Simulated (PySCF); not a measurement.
# One shape, several levels: C5H12S (butyl methyl sulfide)

Wanted: a comparison of 4 runs (BHLYP/6-31G*, CAM-B3LYP/6-31G*, M06-L/6-31G*, r2SCAN/6-31G*) of C5H12S (butyl methyl sulfide). Input form: a Python script.

The results are computed with PySCF 2.14.0.

1 further run of the same task is left out (set aside as unsound or not needed).

## (1) The structure to begin with

C5H12S has 18 atoms, charge 0, and is taken as a singlet. As SMILES, `CCCCSC`. The C3–H12 distance was set to 2.406 Å, away from the relaxed value. At this shape a bond of the SMILES string is far longer than usual.

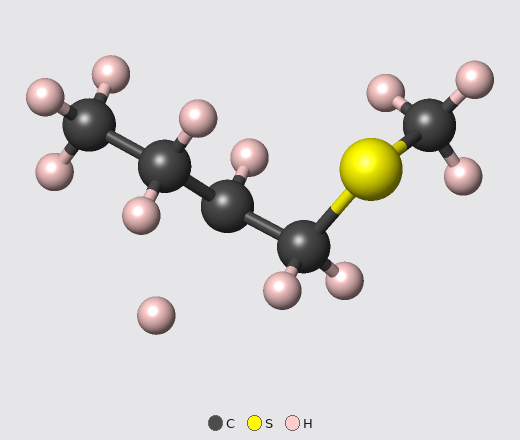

The structure, seen from a chosen angle (carbon dark grey, sulfur yellow, hydrogen pink).

## (2) The energy at BHLYP/6-31G(d) (spherical functions) (run 1)

Input file mol.xyz:

```xyz
18
C5H12S
C      1.215003     0.788675     2.152902
C      1.304053     1.030695     0.651862
C      0.072683     0.506535    -0.081758
C      0.144173     0.763785    -1.579448
S      0.117313     2.535725    -2.015838
C     -1.653637     2.880235    -1.816798
H      0.347323     1.293675     2.572372
H      1.126743    -0.275195     2.364482
H      2.104363     1.164925     2.652362
H      1.404743     2.100245     0.456792
H      2.194003     0.537025     0.254692
H     -0.126530    -1.865830     0.267520
H     -0.823557     0.975495     0.331522
H      1.082333     0.388735    -1.987728
H     -0.686327     0.292255    -2.106128
H     -1.802827     3.915965    -2.102458
H     -1.947917     2.737905    -0.781158
H     -2.224657     2.227725    -2.471978
```

Input file job.py:

```python
from pyscf import gto, dft

molecule = gto.M(
    atom='mol.xyz',
    max_memory=1860,
    verbose=3,
    basis='6-31g*',
)

calc0 = dft.RKS(molecule)
calc0.xc = 'bhandhlyp'
calc0.grids.level = 5
calc0.conv_tol = 1e-10
calc0.kernel()
if not calc0.converged:
    calc0 = calc0.newton().run(calc0.mo_coeff, calc0.mo_occ)

etot = calc0.e_tot
print('E = %.10f Eh' % etot)
```

Started as:

```sh
$ OMP_NUM_THREADS=1 python job.py
```

What it wrote:

```text
converged SCF energy = -595.609473537718
E = -595.6094735377 Eh
```

It took 79 s on 1 thread of Intel Xeon at 2.70GHz, shared host; peak memory 0.63 GiB.

## (3) The energy at CAM-B3LYP/6-31G(d) (spherical functions) (run 2)

Input file run.py:

```python
from pyscf import gto, dft

system = gto.M(
    atom=[
    ('C', (1.215003, 0.788675, 2.152902)),
    ('C', (1.304053, 1.030695, 0.651862)),
    ('C', (0.072683, 0.506535, -0.081758)),
    ('C', (0.144173, 0.763785, -1.579448)),
    ('S', (0.117313, 2.535725, -2.015838)),
    ('C', (-1.653637, 2.880235, -1.816798)),
    ('H', (0.347323, 1.293675, 2.572372)),
    ('H', (1.126743, -0.275195, 2.364482)),
    ('H', (2.104363, 1.164925, 2.652362)),
    ('H', (1.404743, 2.100245, 0.456792)),
    ('H', (2.194003, 0.537025, 0.254692)),
    ('H', (-0.126530, -1.865830, 0.267520)),
    ('H', (-0.823557, 0.975495, 0.331522)),
    ('H', (1.082333, 0.388735, -1.987728)),
    ('H', (-0.686327, 0.292255, -2.106128)),
    ('H', (-1.802827, 3.915965, -2.102458)),
    ('H', (-1.947917, 2.737905, -0.781158)),
    ('H', (-2.224657, 2.227725, -2.471978)),
],
    charge=0,
    max_memory=1860,
    spin=0,
    verbose=3,
    basis='6-31g*',
)

calc0 = dft.RKS(system, xc='cam-b3lyp')
calc0.conv_tol = 1e-10
calc0.grids.level = 5
calc0.kernel()
if not calc0.converged:
    calc0 = calc0.newton().run(calc0.mo_coeff, calc0.mo_occ)

energy = calc0.e_tot
print('Final energy', energy)
```

Started as:

```sh
$ OMP_NUM_THREADS=1 python run.py
```

What it wrote:

```text
converged SCF energy = -595.631355512782
Final energy -595.6313555127815
```

It took 2.4 min on 1 thread of Intel Xeon at 2.70GHz, shared host; peak memory 0.63 GiB.

Run 3 isn't shown in full; the table further down has it.

## (4) A single-point energy at r2SCAN/6-31G(d) (spherical functions) (run 4)

Input file calc.py:

```python
from pyscf import gto, dft

system = gto.Mole()
system.atom = '''
C      2.296023     1.490380     4.068395
C      2.464303     1.947731     1.231841
C      0.137351     0.957212    -0.154500
C      0.272447     1.443344    -2.984724
S      0.221689     4.791826    -3.809382
C     -3.124921     5.442855    -3.433251
H      0.656345     2.444691     4.861079
H      2.129236    -0.520043     4.468223
H      3.976670     2.201389     5.012238
H      2.654580     3.968888     0.863212
H      4.146065     1.014830     0.481298
H     -0.239107    -3.525908     0.505540
H     -1.556297     1.843418     0.626486
H      2.045313     0.734603    -3.756262
H     -1.296970     0.552282    -3.980005
H     -3.406849     7.400101    -3.973070
H     -3.681030     5.173891    -1.476175
H     -4.203992     4.209790    -4.671361
'''
system.basis = '6-31g*'
system.max_memory = 1860
system.spin = 0
system.unit = 'bohr'
system.verbose = 4
system.build()

myscf = dft.RKS(system, xc='r2scan')
myscf.grids.level = 5
myscf.conv_tol = 1e-10
myscf.kernel()
if not myscf.converged:
    myscf = myscf.newton().run(myscf.mo_coeff, myscf.mo_occ)

e_final = myscf.e_tot
print('E = %.10f Eh' % e_final)
```

Started as:

```sh
$ OMP_NUM_THREADS=1 python calc.py
```

What it wrote:

```text
PySCF version 2.14.0

[... 95 lines left out ...]
converged SCF energy = -595.60127320166
E = -595.6012732017 Eh
```

Run time: 2.2 min. Hardware: 1 thread of Intel Xeon at 2.70GHz, shared host; peak memory 0.69 GiB.

## (5) Overview of the runs

| run | level | energy (Eh) | dipole moment (D) | HOMO energy (eV) | LUMO energy (eV) | wall time |
| --- | --- | --- | --- | --- | --- | --- |
| 1 | BHLYP/6-31G* (spherical functions) | -595.609474 | 1.89 | -7.18 | -1.54 | 79 s |
| 2 | CAM-B3LYP/6-31G* (spherical functions) | -595.631356 | 1.76 | -7.56 | -1.41 | 2.4 min |
| 3 | M06-L/6-31G* (spherical functions) | -595.722751 | 1.90 | -5.59 | -3.27 | 2.7 min |
| 4 | r2SCAN/6-31G* (spherical functions) | -595.601273 | 1.80 | -5.55 | -3.24 | 2.2 min |

## (6) Summary of results

```
            quantity          value
 run 4: total energy  -595.60127 Eh
run 4: dipole moment         1.80 D
  run 4: HOMO energy       -5.55 eV
  run 4: LUMO energy       -3.24 eV
run 4: HOMO–LUMO gap        2.30 eV
```

What this shows: The dipole moment (its size) runs from 1.76 D (CAM-B3LYP/6-31G*) to 1.90 D (M06-L/6-31G*). The HOMO–LUMO gap runs from 2.30 eV (r2SCAN/6-31G*) to 6.15 eV (CAM-B3LYP/6-31G*). Totals of different functionals can't be ranked against each other. In runs 1, 2, 3, 4 a closed-shell determinant meets a far-stretched bond, which it describes badly. All runs together took 8.6 min, the longest 2.7 min.
